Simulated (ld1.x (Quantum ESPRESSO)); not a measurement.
Ga: pseudopotential generation

Gallium (Ga, Z = 31), core [Ar] 3d10, reference valence 4s2 4p1, valence charge 3. Level asked for: PAW potential, PBE, scalar-relativistic, made with ld1.x (Quantum ESPRESSO) 7.5.

### Input
```
&input
   title='Ga', zed=31., rel=1, dft='PBE', iswitch=3,
   config='[Ar] 3d10 4s2 4p1 4d-2',
   nld=3, rlderiv=2.40, eminld=-3.0, emaxld=5.0, deld=0.02
 /
 &inputp
   pseudotype=3, lpaw=.true., tm=.true., lloc=-1, rcloc=1.25,
   nlcc=.true., new_core_ps=.true., rcore=1.05,
   which_augfun='PSQ', rmatch_augfun_nc=.true.,
   file_pseudopw='Ga.UPF', file_wfcaegen='ae.wfc', file_wfcncgen='nc.wfc', file_beta='beta', file_chi='chi', file_wfcusgen='us.wfc'
 /
5
4S  1  0   2.00   0.00  1.25  1.50  0.0
4S  1  0   0.00   3.25  1.25  1.50  0.0
4P  2  1   1.00   0.00  1.80  2.20  0.0
4P  2  1   0.00   2.80  1.80  2.20  0.0
4D  3  2  -2.00   0.05  1.90  2.15  0.0
 &test
   configts(1)='4s2 4p1'
 /
```

Run as:
```bash
ld1.x < Ga.in > Ga.out
```

### Output
```
Program LD1 v.7.5

     !!!!!!!!!!!!!!!!!!! WARNING !!!!!!!!!!!!!!!!!!!!!!!
     Message from routine ld1_readin:
     US requires at least two energies per channel 4D
     !!!!!!!!!!!!!!!!!!!!!!!!!!!!!!!!!!!!!!!!!!!!!!!!!!!
     --------------------------- All-electron run ----------------------------

     Ga
     scalar relativistic calculation

     atomic number is 31.00
     dft =PBE   lsd =0 sic =0 latt =0  beta=0.20 tr2=1.0E-14
     Exchange-correlation= PBE
                           (   1   4   3   4   0   0   0)
     mesh =1205 r(mesh) = 101.09016 a.u. xmin = -7.00 dx = 0.01250
     1 Ry =  13.60569312 eV, c = 137.03599908

     n l     nl                  e(Ry)          e(Ha)          e(eV)
     1 0     1S 1( 2.00)      -751.8885      -375.9443    -10229.9645
     2 0     2S 1( 2.00)       -92.7792       -46.3896     -1262.3250
     2 1     2P 1( 6.00)       -80.7630       -40.3815     -1098.8366
     3 0     3S 1( 2.00)       -10.8870        -5.4435      -148.1258
     3 1     3P 1( 6.00)        -7.2660        -3.6330       -98.8592
     3 2     3D 1(10.00)        -1.4078        -0.7039       -19.1544
     4 0     4S 1( 2.00)        -0.6577        -0.3288        -8.9483
     4 1     4P 1( 1.00)        -0.1896        -0.0948        -2.5791

     final scf error:  1.8E-15 reached in  28 iterations

     Etot =   -3887.879138 Ry,   -1943.939569 Ha,  -52897.290452 eV

     Ekin =    3953.977613 Ry,    1976.988806 Ha,   53796.606016 eV
     Encl =   -9369.232565 Ry,   -4684.616282 Ha, -127474.903072 eV
     Eh   =    1678.315257 Ry,     839.157629 Ha,   22834.642352 eV
     Exc  =    -150.939443 Ry,     -75.469722 Ha,   -2053.635748 eV

     normalization and overlap integrals

     s(1S/1S) =  1.000000  <r> =   0.0486  <r2> =    0.0032  r(max) =   0.0319
     s(2S/2S) =  1.000000  <r> =   0.2178  <r2> =    0.0560  r(max) =   0.1833
     s(2P/2P) =  1.000000  <r> =   0.1907  <r2> =    0.0446  r(max) =   0.1464
     s(3S/3S) =  1.000000  <r> =   0.6518  <r2> =    0.4906  r(max) =   0.5647
     s(3P/3P) =  1.000000  <r> =   0.6791  <r2> =    0.5442  r(max) =   0.5647
     s(3D/3D) =  1.000000  <r> =   0.8106  <r2> =    0.8629  r(max) =   0.5305
     s(4S/4S) =  1.000000  <r> =   2.3423  <r2> =    6.3902  r(max) =   1.8984
     s(4P/4P) =  1.000000  <r> =   3.4262  <r2> =   14.2371  r(max) =   2.5307

     ------------------------ End of All-electron run ------------------------

     --------------------- Generating PAW atomic setup --------------------

      Generating local potential from pseudized AE potential:
      Matching radius rcloc =   1.2500

      Local pseudo, rcloc= 1.241 Estimated cut-off energy=    16.05 Ry

      Computing core charge for nlcc:

       r > 1.05 : true rho core
      Core charge pseudized with two Bessel functions
      Integrated core pseudo-charge :  17.06
      Wfc-us  4S rcutus= 1.516  Estimated cut-off energy=    52.21 Ry
      Wfc-us  4S rcutus= 1.516  Estimated cut-off energy=    23.24 Ry
      Wfc-us  4P rcutus= 2.206  Estimated cut-off energy=    15.08 Ry
      Wfc-us  4P rcutus= 2.206  Estimated cut-off energy=    23.99 Ry
      Wfc-us  4D rcutus= 2.151  Estimated cut-off energy=    21.65 Ry

     Required augmentation: PSQ   radius:    2.200000

     Q pseudized with Bessel functions
     Expected ecutrho=     157.4086 due to l1=  0   l2=  2

 %%%%%%%%%%%%%%%%%%%%%%%%%%%%%%%%%%%%%%%%%%%%%%%%%%%%%%%%%%%%%%%%%%%%%%%%%%%%%%
     Error in routine new_paw_hamiltonian (1):
     negative rho
 %%%%%%%%%%%%%%%%%%%%%%%%%%%%%%%%%%%%%%%%%%%%%%%%%%%%%%%%%%%%%%%%%%%%%%%%%%%%%%

     stopping ...
```

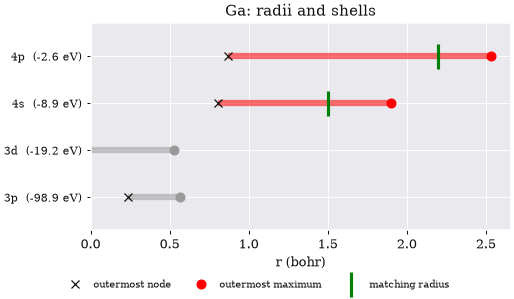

**Figure 1.** Outer shells of the all-electron reference atom: each bar runs from the outermost node (or the nucleus) to the outermost maximum of u(r); the tick is the radius chosen for the pseudo-wave. Shells without a tick have no pseudo-wave of their own. Levels, nodes and maxima are from ld1.x, scalar-relativistic.

- Radii against the shells: 4s: 1.50 bohr, between node and maximum; 4p: 2.20 bohr, between node and maximum.

### What the run reported

```tsv
quantity	value
outcome	ended with an error
hardware	1 CPU thread, shared host
wall time	1.1 s
```

### What went wrong

The generator stopped with the message “new_paw_hamiltonian: negative rho”. In words: the spherical valence density built from the smooth waves and the augmentation charge turned negative at some radius.
